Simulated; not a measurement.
# Run report: HfHCl3OF, geometry relaxation

- system: HfHCl3OF, multiplicity 2
- method: UKS PBE/def2-SVP

The input holds or restrains some coordinates. It belongs to a series of runs on one base structure; here: pulled along the bonds that form and break, towards end B.

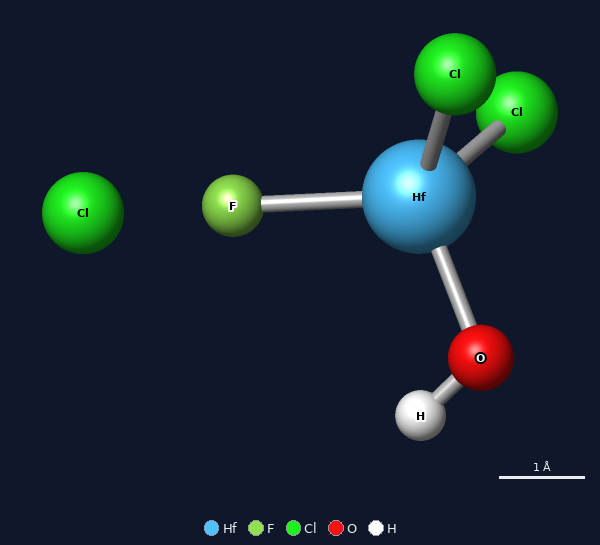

*The input geometry (ball-and-stick view, seen at a tilt). Sticks mark near contacts.*

Bond lengths as drawn: Cl–Hf 2.52 Å, F–Hf 2.23 Å, Hf–O 2.07 Å and H–O 1.01 Å.

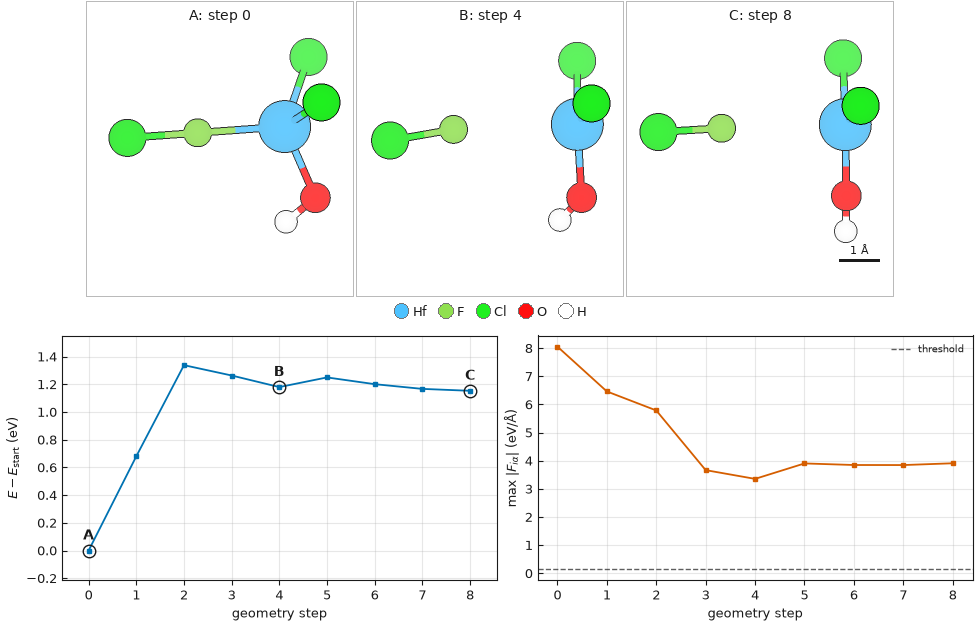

*Frames of the restrained relaxation (ball-and-stick view, seen at a tilt) above the curves, on which the letters mark them (the first geometry is step 0 here and step 1 in the log).*

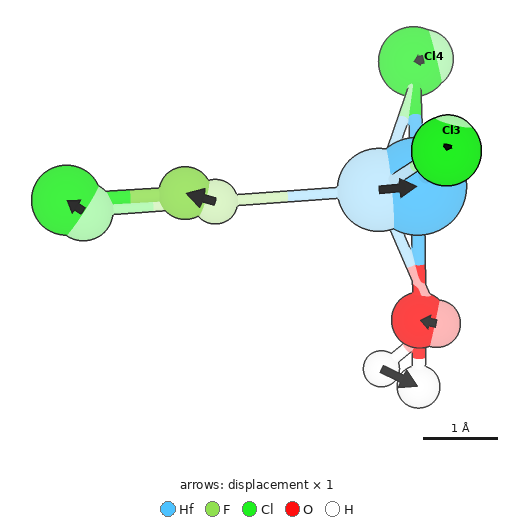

*Start (faint) and end (solid) with the displacements as black arrows, at true length (ball-and-stick view, seen at a tilt). The two geometries are laid on each other by the best rigid fit.*

The energy rises by 1.153 eV in 8 geometry steps. The largest force component goes from 8.1 to 3.9 eV/Å. The largest move after the best rigid fit is that of H6, 0.56 Å. By element the largest moves are H 0.56 Å, Hf 0.53 Å, F 0.43 Å, Cl 0.27 Å, O 0.24 Å. Distances before and after: Hf1–F2 2.230 → 3.167 Å, F2–Cl7 1.800 → 1.616 Å, Hf1–O5 2.069 → 1.903 Å, Hf1–Cl3 2.520 → 2.357 Å. Bonds break: Hf1–F2 (2.23 → 3.17 Å). Among the angles that change: Hf1–O5–H6 109.5° → 176.2°, Cl3–Hf1–Cl4 109.5° → 121.9°, Cl3–Hf1–O5 109.5° → 118.6°. (Atoms are counted from 1 in the order of the input.)

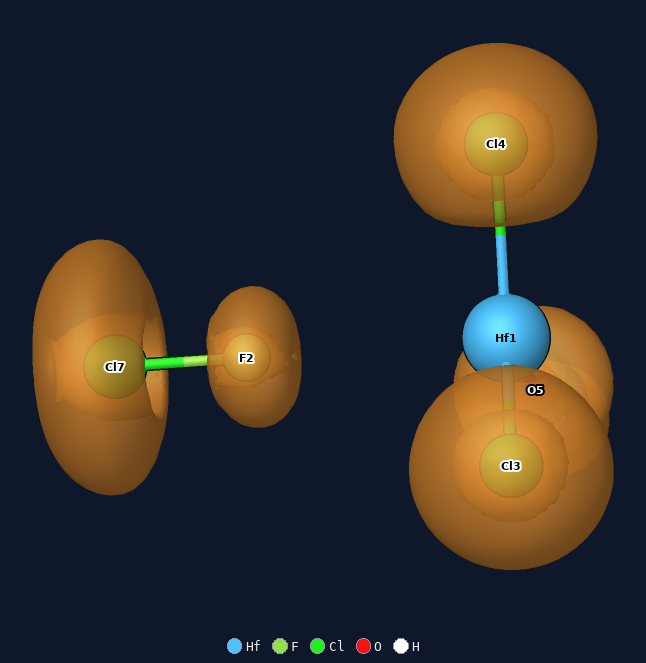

*Isosurface of the ELF at 0.75 (orange), seen from the side. Core shells and regions of very low density are left out.*

Profiles from the grid: Hf1···F2 (3.17 Å): the ELF is only about 0.10 between them.

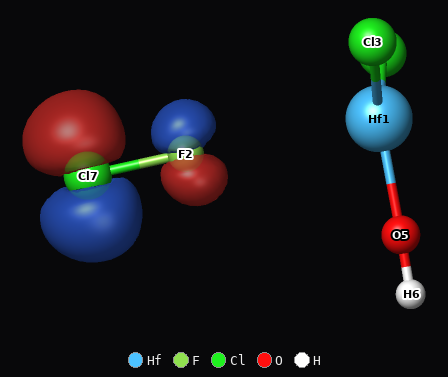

*The HOMO (β) at ±0.2 Å⁻³ᐟ² (blue and red are the two phases), seen face on.*

Its weight (Hirshfeld) is mainly on Cl7 (75 %) and F2 (25 %); π-antibonding (π*) across Cl7–F2. Its energy is −6.91 eV.

The input and output of the run follow.

Input file
```yaml
crystal:
  periodic: [false, false, false]
  atoms:
    - { symbol: Hf, position_ang: [0.0, 0.0, 0.0] }
    - { symbol: F, position_ang: [0.0, 0.0, 2.23] }
    - { symbol: Cl, position_ang: [2.3764, 0.0, -0.8392] }
    - { symbol: Cl, position_ang: [-1.1869, 2.0563, -0.8392] }
    - { symbol: O, position_ang: [-0.975, -1.6891, -0.6893] }
    - { symbol: H, position_ang: [-1.4296, -2.1548, 0.0831] }
    - { symbol: Cl, position_ang: [0.0, 0.0, 4.03] }
magnetization:
  spin_polarized: true
  initial_magnetization: 1
basis:
  gaussian: { orbitals: def2-SVP }
hamiltonian:
  xc: pbe
relax:
  f_tol: 0.15
  max_steps: 25
  restrain:
    - { distance: [1, 6], at: 1.5, k: 30.0 }
    - { distance: [0, 1], at: 3.18, k: 30.0 }
output:
  orbitals: {}
```

Run as:
```bash
dft run input.yaml --threads 4 --pin off --max-ram 5120MiB --backend cpu --events-out ev --progress --plain --runs-dir out
```

The program's output
```
The last accepted step is kept in [file] (removed where the run ends without a failure and the disk answers)
Engine: dft, aarch64-unknown-linux-gnu
Functional definition: PBE
  parameter kappa = 0.804
  parameter beta = 0.06672455060314922
  exchange = pbe_x(kappa = kappa, mu = beta*pi^2/3)
  correlation = pbe_c(beta = beta)
1248 factors; their error is unknown
mean field evaluation 1: about -43615.0101 eV, gradient 4.7e1 eV
mean field evaluation 2: about -43273.0164 eV, gradient 2.3e2 eV
mean field evaluation 4: about -43614.1586 eV, gradient 4.1e1 eV
mean field evaluation 8: about -43624.1188 eV, gradient 9.6e-1 eV
mean field evaluation 16: about -43624.0245 eV, gradient 1.6e-2 eV
mean field evaluation 32: about -43623.8475 eV, gradient 4.1e0 eV
mean field -43624.02453760 eV, -1603.1533323310 hartree, gradient 2.4e-5 eV, S^2 0.751481; 2 other end points of the search recorded, 0 dependent functions left out
the calculation of the forces begins
reference -43624.02461212 eV, -1603.1533350695 hartree; 41, 40 occupied and 78, 79 virtual orbitals, 1248 factors
relax step   1: F+E_penalty+E_count = -43624.02453760 eV  Δ(F+E_penalty+E_count) = +0.000e0 eV  max|allowed force component| = 8.056e0 eV/Å  E_restraint = 14.88750000 eV  max|allowed force component, restraints' pulls added| = 2.944e1 eV/Å  Δτ_max = 0.0000 Å  (59 SCF iters, accepted)
  distance F 1 - Cl 6 = 1.8000 Å
  distance Hf 0 - F 1 = 2.2300 Å
these checks for a lower state are left out or cut short: starts, cluster_reference, orbital_swaps, neighbouring_geometries, increment
1248 factors; their error is unknown
mean field -43623.34401299 eV, -1603.1283235126 hartree, gradient 1.5e-5 eV, S^2 0.752549; 0 other end points of the search recorded, 0 dependent functions left out
the calculation of the forces begins
reference -43623.34408624 eV, -1603.1283262046 hartree; 41, 40 occupied and 78, 79 virtual orbitals, 1248 factors
relax step   2: F+E_penalty+E_count = -43623.34401299 eV  Δ(F+E_penalty+E_count) = +6.805e-1 eV  max|allowed force component| = 6.464e0 eV/Å  E_restraint = 6.51750454 eV  max|allowed force component, restraints' pulls added| = 1.855e1 eV/Å  Δτ_max = 0.1918 Å  (46 SCF iters, accepted)
  distance F 1 - Cl 6 = 1.7087 Å
  distance Hf 0 - F 1 = 2.5547 Å
these checks for a lower state are left out or cut short: starts, cluster_reference, orbital_swaps, neighbouring_geometries, increment
1248 factors; their error is unknown
mean field -43622.68610575 eV, -1603.1041458678 hartree, gradient 9.2e-6 eV, S^2 0.752156; 0 other end points of the search recorded, 0 dependent functions left out
the calculation of the forces begins
reference -43622.68617779 eV, -1603.1041485151 hartree; 41, 40 occupied and 78, 79 virtual orbitals, 1248 factors
relax step   3: F+E_penalty+E_count = -43622.68610575 eV  Δ(F+E_penalty+E_count) = +6.579e-1 eV  max|allowed force component| = 5.788e0 eV/Å  E_restraint = 1.31050178 eV  max|allowed force component, restraints' pulls added| = 8.435e0 eV/Å  Δτ_max = 0.1954 Å  (46 SCF iters, accepted)
  distance F 1 - Cl 6 = 1.5984 Å
  distance Hf 0 - F 1 = 2.9013 Å
these checks for a lower state are left out or cut short: starts, cluster_reference, orbital_swaps, neighbouring_geometries, increment
1248 factors; their error is unknown
mean field -43622.76076343 eV, -1603.1068894869 hartree, gradient 1.9e-5 eV, S^2 0.752145; 0 other end points of the search recorded, 0 dependent functions left out
the calculation of the forces begins
reference -43622.76083483 eV, -1603.1068921106 hartree; 41, 40 occupied and 78, 79 virtual orbitals, 1248 factors
relax step   4: F+E_penalty+E_count = -43622.76076343 eV  Δ(F+E_penalty+E_count) = -7.466e-2 eV  max|allowed force component| = 3.667e0 eV/Å  E_restraint = 0.24582455 eV  max|allowed force component, restraints' pulls added| = 7.025e-1 eV/Å  Δτ_max = 0.1841 Å  (42 SCF iters, accepted)
  distance F 1 - Cl 6 = 1.6278 Å
  distance Hf 0 - F 1 = 3.1879 Å
these checks for a lower state are left out or cut short: starts, cluster_reference, orbital_swaps, neighbouring_geometries, increment
1248 factors; their error is unknown
mean field evaluation 64: about -43622.8443 eV, gradient 4.4e-4 eV
mean field -43622.84429930 eV, -1603.1099593734 hartree, gradient 1.6e-5 eV, S^2 0.752158; 0 other end points of the search recorded, 0 dependent functions left out
the calculation of the forces begins
reference -43622.84437063 eV, -1603.1099619947 hartree; 41, 40 occupied and 78, 79 virtual orbitals, 1248 factors
relax step   5: F+E_penalty+E_count = -43622.84429930 eV  Δ(F+E_penalty+E_count) = -8.354e-2 eV  max|allowed force component| = 3.356e0 eV/Å  E_restraint = 0.31464120 eV  max|allowed force component, restraints' pulls added| = 1.423e0 eV/Å  Δτ_max = 0.1948 Å  (40 SCF iters, accepted)
  distance F 1 - Cl 6 = 1.6444 Å
  distance Hf 0 - F 1 = 3.1689 Å
these checks for a lower state are left out or cut short: starts, cluster_reference, orbital_swaps, neighbouring_geometries, increment
1248 factors; their error is unknown
mean field -43622.77459848 eV, -1603.1073979154 hartree, gradient 1.9e-5 eV, S^2 0.752209; 0 other end points of the search recorded, 0 dependent functions left out
the calculation of the forces begins
reference -43622.77466977 eV, -1603.1074005353 hartree; 41, 40 occupied and 78, 79 virtual orbitals, 1248 factors
relax step   6: F+E_penalty+E_count = -43622.77459848 eV  Δ(F+E_penalty+E_count) = +6.970e-2 eV  max|allowed force component| = 3.905e0 eV/Å  E_restraint = 0.20099790 eV  max|allowed force component, restraints' pulls added| = 6.975e-1 eV/Å  Δτ_max = 0.1368 Å  (37 SCF iters, accepted)
  distance F 1 - Cl 6 = 1.6158 Å
  distance Hf 0 - F 1 = 3.1802 Å
these checks for a lower state are left out or cut short: starts, cluster_reference, orbital_swaps, neighbouring_geometries, increment
1248 factors; their error is unknown
mean field -43622.82331078 eV, -1603.1091880597 hartree, gradient 1.7e-5 eV, S^2 0.752222; 0 other end points of the search recorded, 0 dependent functions left out
the calculation of the forces begins
reference -43622.82338182 eV, -1603.1091906702 hartree; 41, 40 occupied and 78, 79 virtual orbitals, 1248 factors
relax step   7: F+E_penalty+E_count = -43622.82331078 eV  Δ(F+E_penalty+E_count) = -4.871e-2 eV  max|allowed force component| = 3.849e0 eV/Å  E_restraint = 0.20854548 eV  max|allowed force component, restraints' pulls added| = 6.228e-1 eV/Å  Δτ_max = 0.1524 Å  (40 SCF iters, accepted)
  distance F 1 - Cl 6 = 1.6175 Å
  distance Hf 0 - F 1 = 3.1698 Å
these checks for a lower state are left out or cut short: starts, cluster_reference, orbital_swaps, neighbouring_geometries, increment
1248 factors; their error is unknown
mean field -43622.85735651 eV, -1603.1104392169 hartree, gradient 1.8e-5 eV, S^2 0.752176; 0 other end points of the search recorded, 0 dependent functions left out
the calculation of the forces begins
reference -43622.85742760 eV, -1603.1104418295 hartree; 41, 40 occupied and 78, 79 virtual orbitals, 1248 factors
relax step   8: F+E_penalty+E_count = -43622.85735651 eV  Δ(F+E_penalty+E_count) = -3.405e-2 eV  max|allowed force component| = 3.847e0 eV/Å  E_restraint = 0.20477976 eV  max|allowed force component, restraints' pulls added| = 1.781e-1 eV/Å  Δτ_max = 0.2000 Å  (41 SCF iters, accepted)
  distance F 1 - Cl 6 = 1.6163 Å
  distance Hf 0 - F 1 = 3.1683 Å
these checks for a lower state are left out or cut short: starts, cluster_reference, orbital_swaps, neighbouring_geometries, increment
1248 factors; their error is unknown
mean field evaluation 96: about -43622.8712 eV, gradient 1.3e-5 eV
mean field -43622.87120814 eV, -1603.1109482549 hartree, gradient 1.3e-5 eV, S^2 0.752148; 0 other end points of the search recorded, 0 dependent functions left out
the calculation of the forces begins
reference -43622.87127924 eV, -1603.1109508678 hartree; 41, 40 occupied and 78, 79 virtual orbitals, 1248 factors
relax step   9: F+E_penalty+E_count = -43622.87120814 eV  Δ(F+E_penalty+E_count) = -1.385e-2 eV  max|allowed force component| = 3.910e0 eV/Å  E_restraint = 0.20436177 eV  max|allowed force component, restraints' pulls added| = 4.880e-2 eV/Å  Δτ_max = 0.1661 Å  (40 SCF iters, accepted)
  distance F 1 - Cl 6 = 1.6160 Å
  distance Hf 0 - F 1 = 3.1670 Å
1248 factors; their error is unknown
mean field -43622.87120814 eV, -1603.1109482549 hartree, gradient 1.3e-5 eV, S^2 0.752148; 2 other end points of the search recorded, 0 dependent functions left out
the calculation of the forces begins
reference -43622.87127924 eV, -1603.1109508678 hartree; 41, 40 occupied and 78, 79 virtual orbitals, 1248 factors
Total energy: -43622.87127924 eV, -1603.1109508678 hartree
Atom 0 at     0.001225     0.018185    -0.529043 Å, force    -0.023632    -0.022816     0.381579 eV/Å
Atom 1 at     0.082295     0.116188     2.635385 Å, force     0.041240    -0.050166    -3.910332 eV/Å
Atom 2 at     2.338335    -0.081383    -0.819601 Å, force     0.028224    -0.003061    -0.000971 eV/Å
Atom 3 at    -1.188355     2.046820    -0.677644 Å, force    -0.009136     0.025641    -0.003429 eV/Å
Atom 4 at    -0.979779    -1.611749    -0.469625 Å, force    -0.007634     0.006750     0.016932 eV/Å
Atom 5 at    -1.528115    -2.406722    -0.415220 Å, force     0.019932     0.008134    -0.011909 eV/Å
Atom 6 at     0.059294     0.131061     4.251148 Å, force    -0.048994     0.035517     3.528129 eV/Å
Dipole moment:    -0.336915    -0.512150    -0.065168 e Å
```

Trajectory as extended XYZ (Å, eV, eV/Å), 9 frames, from step=1 to step=9
```
7
Properties=species:S:1:pos:R:3:forces:R:3 step=1 energy=-43624.02454
Hf    0.0000    0.0000    0.0000   -0.0354  -0.2279  -0.1495
F     0.0000    0.0000    2.2300   -0.0680  -0.0703  -8.0556
Cl    2.3764    0.0000   -0.8392   -2.0312  -0.0325   0.7520
Cl   -1.1869    2.0563   -0.8392    0.9670  -1.7517   0.7606
O    -0.9750   -1.6891   -0.6893    0.7515   1.7676   2.2231
H    -1.4296   -2.1548    0.0831    0.4119   0.3125  -1.0895
Cl    0.0000    0.0000    4.0300    0.0042   0.0021   5.5589
7
Properties=species:S:1:pos:R:3:forces:R:3 step=2 energy=-43623.34401
Hf    0.0024    0.0028   -0.1918    0.0107  -0.0664   0.2612
F    -0.0007   -0.0007    2.3630   -0.0381  -0.0348  -6.4636
Cl    2.3571   -0.0004   -0.8336   -1.2708  -0.0520   0.3797
Cl   -1.1778    2.0396   -0.8334    0.5827  -1.1196   0.3921
O    -0.9695   -1.6767   -0.6767    0.3956   1.0239   1.4055
H    -1.4266   -2.1521    0.0763    0.3121   0.2450  -0.8362
Cl    0.0001    0.0001    4.0716    0.0077   0.0038   4.8612
7
Properties=species:S:1:pos:R:3:forces:R:3 step=3 energy=-43622.68611
Hf    0.0048    0.0060   -0.3871    0.0560   0.0800  -0.0734
F    -0.0019   -0.0018    2.5142   -0.0201  -0.0188  -5.7876
Cl    2.3442   -0.0021   -0.8327   -0.3938  -0.0642   0.1488
Cl   -1.1728    2.0275   -0.8323    0.1472  -0.3799   0.1635
O    -0.9662   -1.6677   -0.6659    0.0555   0.2914   0.8361
H    -1.4235   -2.1496    0.0666    0.1452   0.0837  -0.5522
Cl    0.0003    0.0002    4.1126    0.0101   0.0078   5.2648
7
Properties=species:S:1:pos:R:3:forces:R:3 step=4 energy=-43622.76076
Hf    0.0336    0.0338   -0.5668   -0.1630  -0.3211   0.1019
F    -0.0449   -0.0588    2.6187   -0.1459  -0.1802  -3.6668
Cl    2.3864   -0.0373   -0.8497   -0.2112   0.0169   0.0594
Cl   -1.2396    2.0174   -0.8326    0.1314  -0.1991   0.0840
O    -0.9088   -1.6711   -0.6510   -0.0099   0.3753   0.7025
H    -1.4802   -2.1188    0.0159    0.2394   0.1069  -0.5224
Cl    0.0385    0.0472    4.2409    0.1591   0.2013   3.2414
7
Properties=species:S:1:pos:R:3:forces:R:3 step=5 energy=-43622.84430
Hf    0.0319    0.0087   -0.5811    0.1810   0.0545   0.3035
F     0.0654    0.0984    2.5864    0.1274   0.2250  -3.3560
Cl    2.3720   -0.0242   -0.8377    0.0243   0.0037  -0.0054
Cl   -1.2482    1.9727   -0.7985   -0.0475   0.0115   0.0316
O    -0.8341   -1.7109   -0.5846   -0.9213  -0.2840   0.9143
H    -1.5781   -2.0799   -0.0305    0.7856   0.2431  -0.7722
Cl   -0.0239   -0.0524    4.2214   -0.1495  -0.2538   2.8842
7
Properties=species:S:1:pos:R:3:forces:R:3 step=6 energy=-43622.77460
Hf    0.0448   -0.0067   -0.5637    0.0518  -0.0519   0.2223
F     0.0559    0.1442    2.6129    0.0589   0.3461  -3.9048
Cl    2.3866   -0.0191   -0.8232    0.0133   0.0007   0.0073
Cl   -1.2659    1.9421   -0.7738   -0.0048  -0.0344   0.0380
O    -0.8093   -1.7394   -0.5486   -0.6975   0.0237   0.5515
H    -1.6504   -2.0717   -0.1463    0.6471   0.0974  -0.4358
Cl    0.0232   -0.0369    4.2181   -0.0688  -0.3816   3.5216
7
Properties=species:S:1:pos:R:3:forces:R:3 step=7 energy=-43622.82331
Hf    0.0573   -0.0097   -0.5583   -0.2101  -0.3102   0.3384
F     0.1033    0.1396    2.6077    0.1523   0.1797  -3.8490
Cl    2.4000   -0.0114   -0.8045    0.0630  -0.0113  -0.0097
Cl   -1.2631    1.9302   -0.7112    0.0001   0.0446   0.0088
O    -0.8445   -1.7176   -0.5119   -0.4625   0.0886   0.2872
H    -1.6921   -2.1558   -0.2664    0.6228   0.2181  -0.2414
Cl    0.0239    0.0371    4.2199   -0.1655  -0.2094   3.4658
7
Properties=species:S:1:pos:R:3:forces:R:3 step=8 energy=-43622.85736
Hf    0.0339   -0.0075   -0.5437   -0.0565  -0.0485   0.4175
F     0.1063    0.1436    2.6202    0.1211   0.0530  -3.8469
Cl    2.3786   -0.0390   -0.8092    0.0140  -0.0173  -0.0110
Cl   -1.2292    1.9750   -0.6662    0.0050   0.0290  -0.0153
O    -0.9010   -1.6719   -0.4542   -0.1310   0.0033  -0.0158
H    -1.6477   -2.2918   -0.4062    0.1781   0.0585  -0.0010
Cl    0.0441    0.1040    4.2347   -0.1307  -0.0780   3.4725
7
Properties=species:S:1:pos:R:3:forces:R:3 step=9 energy=-43622.87121
Hf    0.0012    0.0182   -0.5290   -0.0236  -0.0228   0.3816
F     0.0823    0.1162    2.6354    0.0412  -0.0502  -3.9103
Cl    2.3383   -0.0814   -0.8196    0.0282  -0.0031  -0.0010
Cl   -1.1884    2.0468   -0.6776   -0.0091   0.0256  -0.0034
O    -0.9798   -1.6117   -0.4696   -0.0076   0.0067   0.0169
H    -1.5281   -2.4067   -0.4152    0.0199   0.0081  -0.0119
Cl    0.0593    0.1311    4.2511   -0.0490   0.0355   3.5281
```

Results in brief

| quantity | value |
| --- | --- |
| outcome | converged under the restraints of the input |
| total energy | −43622.8713 eV |
| mean-field energy | −43622.8713 eV |
| ⟨S²⟩ | 0.752 |
| largest force (length of the vector) at the end, held atoms and coordinates included | 3.911 eV/Å |
| hardware | 4 threads of Arm Neoverse V1, 24 GiB of memory available, shared host |
| wall time | 36 s (CPU time 2.3 min) |
| peak memory | 0.2 GiB |
